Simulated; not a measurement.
Nudged elastic band of AlH5O2

AlH5O2, computed with RKS PBE0-D4/def2-SVP.

It belongs to a series of runs on one base structure; here: band between the two ends. Figures and captions count atoms from 1; the log counts them from 0 in places.

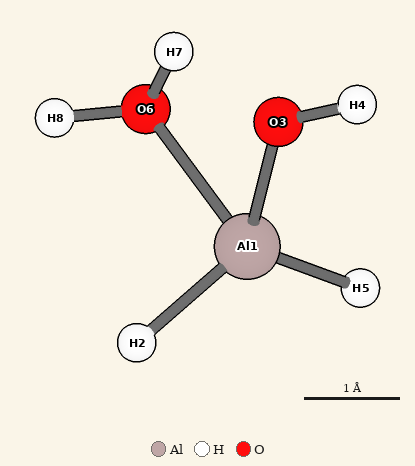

*The structure as given in the input (ball-and-stick view, seen at a tilt; atoms are numbered from 1 in the order of the input). Sticks mark near contacts.*

### The input
```yaml
crystal:
  periodic: [false, false, false]
  atoms:
    - { symbol: Al, position_ang: [-0.203801, -0.107252, 0.234075] }
    - { symbol: H, position_ang: [-0.476395, -0.944391, 1.566303] }
    - { symbol: O, position_ang: [1.487949, 0.106387, -0.219908] }
    - { symbol: H, position_ang: [1.905033, -0.172962, -1.035435] }
    - { symbol: H, position_ang: [-1.281236, -0.020571, -0.934682] }
    - { symbol: O, position_ang: [0.086182, 1.722738, 1.002181] }
    - { symbol: H, position_ang: [1.01298, 1.671592, 0.663725] }
    - { symbol: H, position_ang: [0.133387, 1.76056, 1.966542] }
basis:
  gaussian: { orbitals: def2-SVP }
hamiltonian:
  xc: pbe0
  dispersion: d4
neb:
  order_check: false
  images: 7
  f_tol: 0.05
  max_iterations: 60
  final_atoms:
    - { symbol: Al, position_ang: [0.09831073, 0.62016981, -0.17117308] }
    - { symbol: H, position_ang: [-0.19301042, -0.5694219, 1.96045779] }
    - { symbol: O, position_ang: [1.61547925, -0.10965893, -0.43757128] }
    - { symbol: H, position_ang: [1.77472249, -0.90882075, -0.94037158] }
    - { symbol: H, position_ang: [-1.25685314, 0.02729811, -0.71345356] }
    - { symbol: O, position_ang: [0.06127504, 2.15279732, 0.57266878] }
    - { symbol: H, position_ang: [0.84139049, 2.62797136, 0.86286538] }
    - { symbol: H, position_ang: [-0.27721543, 0.17576598, 2.10937854] }
  initial_path:
    images:
      - { positions_ang: [[-0.203801, -0.107252, 0.234075], [-0.476395, -0.944391, 1.566303], [1.487949, 0.106387, -0.219908], [1.905033, -0.172962, -1.035435], [-1.281236, -0.020571, -0.934682], [0.086182, 1.722738, 1.002181], [1.01298, 1.671592, 0.663725], [0.133387, 1.76056, 1.966542]] }
      - { positions_ang: [[-0.14640532, -0.07389747, 0.16331509], [-0.37650512, -0.73270428, 1.63829072], [1.51917022, 0.102107, -0.37804619], [1.91059479, -0.34210445, -1.0395838], [-1.28125884, 0.0025684, -0.92582137], [0.08208681, 1.77993284, 0.93585972], [0.86420659, 1.73395256, 0.91891516], [0.09220988, 1.54624639, 1.92987168]] }
      - { positions_ang: [[-0.08900964, -0.04054294, 0.09255517], [-0.27661523, -0.52101755, 1.71027843], [1.55039144, 0.09782701, -0.53618437], [1.91615657, -0.5112469, -1.0437326], [-1.28128169, 0.0257078, -0.91696074], [0.07799162, 1.83712768, 0.86953844], [0.71543318, 1.79631312, 1.17410532], [0.05103276, 1.33193279, 1.89320136]] }
      - { positions_ang: [[-0.03161396, -0.00718842, 0.02179526], [-0.17672535, -0.30933083, 1.78226615], [1.58161266, 0.09354701, -0.69432256], [1.92171836, -0.68038935, -1.0478814], [-1.28130453, 0.0488472, -0.90810011], [0.07389643, 1.89432253, 0.80321715], [0.56665976, 1.85867368, 1.42929548], [0.00985564, 1.11761918, 1.85653103]] }
      - { positions_ang: [[0.02578172, 0.02616611, -0.04896465], [-0.07683546, -0.0976441, 1.85425387], [1.61283388, 0.08926701, -0.85246075], [1.92728014, -0.8495318, -1.05203021], [-1.28132738, 0.0719866, -0.89923948], [0.06980123, 1.95151737, 0.73689587], [0.41788635, 1.92103424, 1.68448564], [-0.03132148, 0.90330557, 1.81986071]] }
      - { positions_ang: [[0.04391397, 0.17466704, -0.07951676], [-0.1058792, -0.21558855, 1.88080485], [1.61349522, 0.03953553, -0.74873838], [1.88914073, -0.86435404, -1.02411555], [-1.27520882, 0.06081448, -0.852793], [0.06766968, 2.00183735, 0.6958391], [0.52376238, 2.09776852, 1.47908057], [-0.09279497, 0.72142067, 1.89224017]] }
      - { positions_ang: [[0.06204623, 0.32316796, -0.11006887], [-0.13492294, -0.333533, 1.90735583], [1.61415656, -0.01019596, -0.64501601], [1.85100131, -0.87917627, -0.99620089], [-1.26909026, 0.04964235, -0.80634652], [0.06553814, 2.05215734, 0.65478233], [0.62963842, 2.2745028, 1.27367551], [-0.15426845, 0.53953578, 1.96461963]] }
      - { positions_ang: [[0.08017848, 0.47166889, -0.14062097], [-0.16396668, -0.45147745, 1.93390681], [1.6148179, -0.05992745, -0.54129364], [1.8128619, -0.89399851, -0.96828623], [-1.2629717, 0.03847023, -0.75990004], [0.06340659, 2.10247733, 0.61372556], [0.73551445, 2.45123708, 1.06827044], [-0.21574194, 0.35765088, 2.03699909]] }
      - { positions_ang: [[0.09831073, 0.62016981, -0.17117308], [-0.19301042, -0.5694219, 1.96045779], [1.61547925, -0.10965893, -0.43757128], [1.77472249, -0.90882075, -0.94037158], [-1.25685314, 0.02729811, -0.71345356], [0.06127504, 2.15279732, 0.57266878], [0.84139049, 2.62797136, 0.86286538], [-0.27721543, 0.17576598, 2.10937854]] }
```

Machine: 1 thread of Arm Neoverse V2, 24 GiB of memory available, shared host.

Launch command:
```bash
dft run input.yaml --threads 1 --pin off --max-ram 2048MiB --backend cpu --events-out ev --progress --plain --runs-dir out
```

### The program's output
```
Engine: dft, aarch64-unknown-linux-gnu
Functional definition: PBE0
  parameter a = 0.25
  parameter kappa = 0.804
  parameter beta = 0.06672455060314922
  exchange = (1 - a)*pbe_x(kappa = kappa, mu = beta*pi^2/3) + a*exact_x
  correlation = pbe_c(beta = beta)
721 factors; integrals over basis functions are off by at most 4.3e-4 eV
mean field evaluation 1: about -10755.0747 eV, gradient 6.0e1 eV
mean field evaluation 2: about -10745.7827 eV, gradient 9.2e1 eV
mean field evaluation 4: about -10761.2555 eV, gradient 4.7e0 eV
mean field evaluation 8: about -10761.2914 eV, gradient 4.2e-2 eV
mean field -10761.29136947 eV, -395.4701635627 hartree, gradient 4.0e-5 eV, S^2 0.000000; 0 other end points of the search recorded, 0 dependent functions left out
the calculation of the forces begins
reference -10761.29139703 eV, -395.4701645756 hartree; 17, 17 occupied and 54, 54 virtual orbitals, 721 factors
723 factors; integrals over basis functions are off by at most 4.6e-4 eV
mean field evaluation 16: about -10735.2279 eV, gradient 1.2e2 eV
mean field -10761.38186179 eV, -395.4734890943 hartree, gradient 5.6e-5 eV, S^2 0.000000; 0 other end points of the search recorded, 0 dependent functions left out
[... from here on the field's lines of each further geometry are left out, up to the last ...]
NEB iter   1: max|band force component| = 3.487e1 eV/Å  barrier→ = 5.6108 eV  barrier← = 5.7024 eV  Δτ_max = 0.2000 Å  (204 SCF iters)
NEB iter   2: max|band force component| = 4.279e0 eV/Å  barrier→ = 2.2192 eV  barrier← = 2.3108 eV  Δτ_max = 0.2000 Å  (188 SCF iters)
NEB iter   3: max|band force component| = 2.854e0 eV/Å  barrier→ = 1.1020 eV  barrier← = 1.1937 eV  Δτ_max = 0.1923 Å  (180 SCF iters)
NEB iter   4: max|band force component| = 1.259e0 eV/Å  barrier→ = 0.8929 eV  barrier← = 0.9845 eV  Δτ_max = 0.1971 Å  (168 SCF iters)
NEB iter   5: max|band force component| = 1.904e0 eV/Å  barrier→ = 0.7866 eV  barrier← = 0.8782 eV  Δτ_max = 0.0992 Å  (166 SCF iters)
NEB iter   6: max|band force component| = 9.530e-1 eV/Å  barrier→ = 0.7358 eV  barrier← = 0.8274 eV  Δτ_max = 0.1001 Å  (165 SCF iters)
NEB iter   7: max|band force component| = 5.118e-1 eV/Å  barrier→ = 0.6757 eV  barrier← = 0.7673 eV  Δτ_max = 0.0996 Å  (155 SCF iters)
NEB iter   8: max|band force component| = 6.775e-1 eV/Å  barrier→ = 0.6011 eV  barrier← = 0.6927 eV  CI = image 4  Δτ_max = 0.1010 Å  (163 SCF iters)
NEB iter   9: max|band force component| = 4.329e-1 eV/Å  barrier→ = 0.7209 eV  barrier← = 0.8126 eV  CI = image 4  Δτ_max = 0.1027 Å  (161 SCF iters)
NEB iter  10: max|band force component| = 6.854e-1 eV/Å  barrier→ = 0.7535 eV  barrier← = 0.8451 eV  CI = image 4  Δτ_max = 0.0504 Å  (161 SCF iters)
NEB iter  11: max|band force component| = 1.494e-1 eV/Å  barrier→ = 0.7284 eV  barrier← = 0.8200 eV  CI = image 4  Δτ_max = 0.0266 Å  (154 SCF iters)
NEB iter  12: max|band force component| = 1.474e-1 eV/Å  barrier→ = 0.7249 eV  barrier← = 0.8165 eV  CI = image 4  Δτ_max = 0.0479 Å  (155 SCF iters)
NEB iter  13: max|band force component| = 7.676e-2 eV/Å  barrier→ = 0.7217 eV  barrier← = 0.8133 eV  CI = image 4  Δτ_max = 0.0211 Å  (154 SCF iters)
the calculation of the forces begins
reference -10761.36006596 eV, -395.4726881122 hartree; 17, 17 occupied and 54, 54 virtual orbitals, 723 factors
722 factors; integrals over basis functions are off by at most 1.2e-3 eV
mean field evaluation 736: about -10760.5699 eV, gradient 1.2e-5 eV
mean field -10760.56988453 eV, -395.4436494801 hartree, gradient 1.6e-5 eV, S^2 0.000000; 1 other end points of the search recorded, 0 dependent functions left out
the calculation of the forces begins
reference -10760.56991250 eV, -395.4436505081 hartree; 17, 17 occupied and 54, 54 virtual orbitals, 722 factors
NEB iter  14: max|band force component| = 4.554e-2 eV/Å  barrier→ = 0.7209 eV  barrier← = 0.8126 eV  CI = image 4  Δτ_max = 0.0000 Å  (311 SCF iters)
```

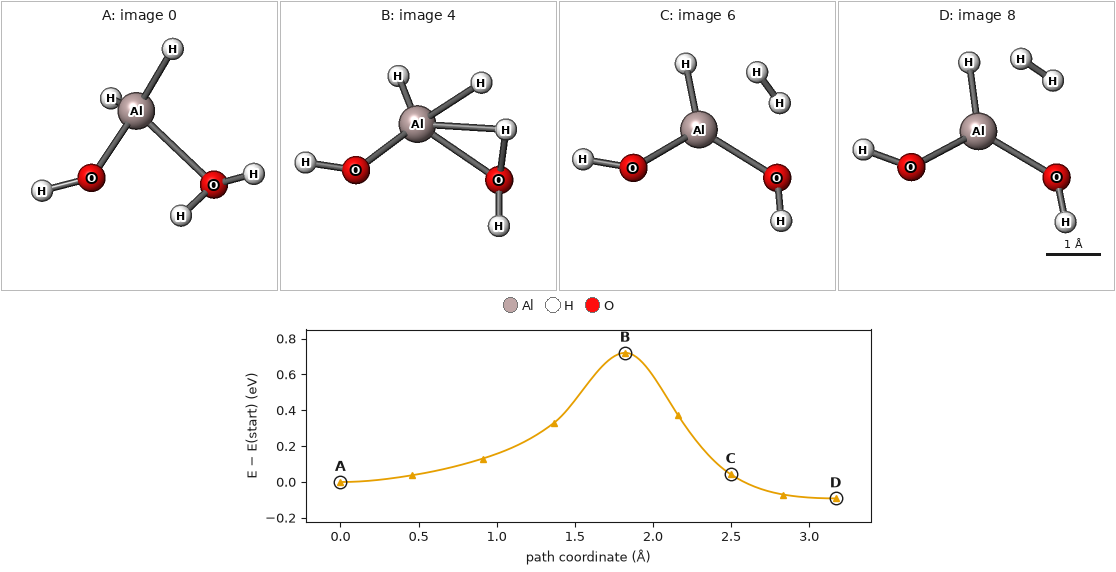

*Images of the last band (counted from 0; ball-and-stick, seen on its broad side) above the energy along the path; the line is a cubic interpolation that uses the forces.*

The highest image is number 4, 0.721 eV above the start and 0.813 eV above the end (the climbing image); the end lies 0.092 eV below the start. The path is 3.17 Å long. The band converged in 14 iterations.

```
Total energy: -10760.65449253 eV, -395.4467587668 hartree
Atom 0 at    -0.009513     0.233962     0.027369 Å, force     0.008196     0.013108     0.013855 eV/Å
Atom 1 at    -0.260586    -0.275677     1.720150 Å, force    -0.018873    -0.021391     0.002917 eV/Å
Atom 2 at     1.604472    -0.063376    -0.447492 Å, force     0.007811     0.006850     0.002349 eV/Å
Atom 3 at     1.905371    -0.629286    -1.158130 Å, force    -0.009667    -0.004377    -0.003141 eV/Å
Atom 4 at    -1.271440    -0.056539    -0.875271 Å, force     0.003732    -0.003914     0.002386 eV/Å
Atom 5 at    -0.007967     1.789755     1.045272 Å, force    -0.007729    -0.001966     0.002951 eV/Å
Atom 6 at     0.832322     2.245700     1.184230 Å, force     0.003108     0.004589    -0.005555 eV/Å
Atom 7 at    -0.128561     0.771561     1.746673 Å, force     0.013422     0.007101    -0.015762 eV/Å
Dipole moment:     0.262492     0.066686    -0.015536 e Å
this run last wrote the band of iteration 14 to [file]
```

### The last band as extended XYZ (Å, eV, eV/Å)
```
8
Properties=species:S:1:pos:R:3:forces:R:3 image=0 energy=-10761.37541
Al   -0.2038   -0.1073    0.2341    0.0167  -0.0041  -0.0088
H    -0.4764   -0.9444    1.5663    0.0011   0.0013  -0.0003
O     1.4879    0.1064   -0.2199   -0.0164  -0.0010   0.0072
H     1.9050   -0.1730   -1.0354   -0.0046  -0.0005  -0.0003
H    -1.2812   -0.0206   -0.9347   -0.0008   0.0002  -0.0010
O     0.0862    1.7227    1.0022    0.0142  -0.0047   0.0103
H     1.0130    1.6716    0.6637   -0.0008   0.0052  -0.0037
H     0.1334    1.7606    1.9665   -0.0093   0.0036  -0.0035
8
Properties=species:S:1:pos:R:3:forces:R:3 image=1 energy=-10761.33820
Al   -0.1369   -0.0821    0.1898   -0.0130  -0.0130   0.0123
H    -0.4170   -0.8259    1.5820   -0.0211  -0.0564  -0.0101
O     1.5303    0.0312   -0.3103   -0.0154   0.0296   0.0223
H     1.8825   -0.3573   -1.1123    0.0047   0.0488   0.0210
H    -1.2571   -0.0139   -0.9417   -0.0017   0.0024  -0.0011
O     0.0562    1.7319    1.0326    0.0135  -0.0185  -0.0032
H     0.9841    1.9269    0.8113    0.0166  -0.0628  -0.0532
H     0.0221    1.6054    1.9914    0.0164   0.0699   0.0120
8
Properties=species:S:1:pos:R:3:forces:R:3 image=2 energy=-10761.24447
Al   -0.0834   -0.0357    0.1377   -0.0163  -0.0530   0.0248
H    -0.3601   -0.6638    1.5973   -0.0453  -0.1443  -0.0265
O     1.5679   -0.0463   -0.3838   -0.0070   0.0326   0.0323
H     1.8927   -0.5029   -1.1607   -0.0060   0.0616   0.0049
H    -1.2442   -0.0064   -0.9523    0.0136   0.0148  -0.0176
O     0.0273    1.7514    1.0567    0.0159  -0.0305  -0.0063
H     0.9165    2.1320    0.9942    0.0309  -0.0532  -0.0954
H    -0.0526    1.3877    1.9537    0.0141   0.1719   0.0839
8
Properties=species:S:1:pos:R:3:forces:R:3 image=3 energy=-10761.04500
Al   -0.0471    0.0549    0.0848   -0.0502  -0.2860   0.0873
H    -0.2952   -0.4516    1.6351   -0.0495  -0.2914  -0.1359
O     1.5893   -0.0626   -0.4347    0.0027   0.0478   0.0100
H     1.9135   -0.6009   -1.1570   -0.0047   0.0593  -0.0189
H    -1.2612   -0.0291   -0.9298    0.0083   0.0380  -0.0756
O    -0.0022    1.7765    1.0746   -0.0421  -0.0278   0.0152
H     0.8579    2.2140    1.1526    0.0334  -0.0677  -0.0106
H    -0.0908    1.1149    1.8172    0.1021   0.5279   0.1286
8
Properties=species:S:1:pos:R:3:forces:R:3 image=4 energy=-10760.65446
Al   -0.0095    0.2340    0.0274    0.0082   0.0131   0.0139
H    -0.2606   -0.2757    1.7202   -0.0189  -0.0214   0.0029
O     1.6045   -0.0634   -0.4475    0.0078   0.0069   0.0023
H     1.9054   -0.6293   -1.1581   -0.0097  -0.0044  -0.0031
H    -1.2714   -0.0565   -0.8753    0.0037  -0.0039   0.0024
O    -0.0080    1.7898    1.0453   -0.0077  -0.0020   0.0030
H     0.8323    2.2457    1.1842    0.0031   0.0046  -0.0056
H    -0.1286    0.7716    1.7467    0.0134   0.0071  -0.0158
8
Properties=species:S:1:pos:R:3:forces:R:3 image=5 energy=-10761.00209
Al    0.0168    0.3751   -0.0219    0.1069   0.6145  -0.2209
H    -0.2555   -0.2565    1.8114   -0.0264  -0.0282   0.3012
O     1.6006   -0.0951   -0.4353    0.0271  -0.0534   0.0422
H     1.8918   -0.6702   -1.1420   -0.0341  -0.0595   0.0154
H    -1.2715   -0.0901   -0.8132    0.0363  -0.0220   0.1597
O     0.0019    1.8829    0.9059    0.0421   0.3311  -0.5012
H     0.8429    2.2967    1.1190    0.0355   0.1407  -0.0937
H    -0.1630    0.5733    1.8187   -0.1875  -0.9233   0.2972
8
Properties=species:S:1:pos:R:3:forces:R:3 image=6 energy=-10761.33191
Al    0.0505    0.4906   -0.0944    0.0422   0.2274  -0.1288
H    -0.2531   -0.3425    1.9015   -0.0196  -0.2055   0.1337
O     1.6105   -0.1078   -0.4305    0.0069  -0.0010  -0.0048
H     1.8626   -0.7250   -1.1171   -0.0224  -0.0530   0.0325
H    -1.2627   -0.0898   -0.7517    0.0288   0.0327   0.0795
O     0.0105    1.9920    0.7582    0.0585   0.1498  -0.2489
H     0.8436    2.3667    1.0561   -0.0202   0.1188  -0.0411
H    -0.1978    0.4319    1.9207   -0.0743  -0.2694   0.1779
8
Properties=species:S:1:pos:R:3:forces:R:3 image=7 energy=-10761.44529
Al    0.0857    0.5630   -0.1477   -0.0040   0.0506  -0.0578
H    -0.2498   -0.4561    1.9656   -0.0038  -0.1075   0.0273
O     1.6238   -0.0986   -0.4630    0.0137   0.0076   0.0048
H     1.8275   -0.8234   -1.0541   -0.0141  -0.0270   0.0187
H    -1.2517   -0.0435   -0.7193    0.0062   0.0149   0.0175
O     0.0366    2.0756    0.6494    0.0261   0.0313  -0.0428
H     0.8352    2.4923    0.9797   -0.0094   0.0613  -0.0217
H    -0.2431    0.3068    2.0322   -0.0146  -0.0314   0.0541
8
Properties=species:S:1:pos:R:3:forces:R:3 image=8 energy=-10761.46702
Al    0.0983    0.6202   -0.1712   -0.0084   0.0081  -0.0051
H    -0.1930   -0.5694    1.9605    0.0018   0.0032  -0.0004
O     1.6155   -0.1097   -0.4376   -0.0004   0.0060  -0.0001
H     1.7747   -0.9088   -0.9404   -0.0006  -0.0077   0.0008
H    -1.2569    0.0273   -0.7135    0.0070  -0.0001   0.0055
O     0.0613    2.1528    0.5727   -0.0038  -0.0137  -0.0056
H     0.8414    2.6280    0.8629    0.0065   0.0076   0.0065
H    -0.2772    0.1758    2.1094   -0.0022  -0.0035  -0.0015
```

### Summary

| quantity | value |
| --- | --- |
| outcome | converged |
| highest image above the start | 0.721 eV |
| highest image above the end | 0.813 eV |
| wall time | 2.6 min |
| peak memory | 0.13 GiB |

Whether the highest image is a saddle point, and of what order, was not checked.
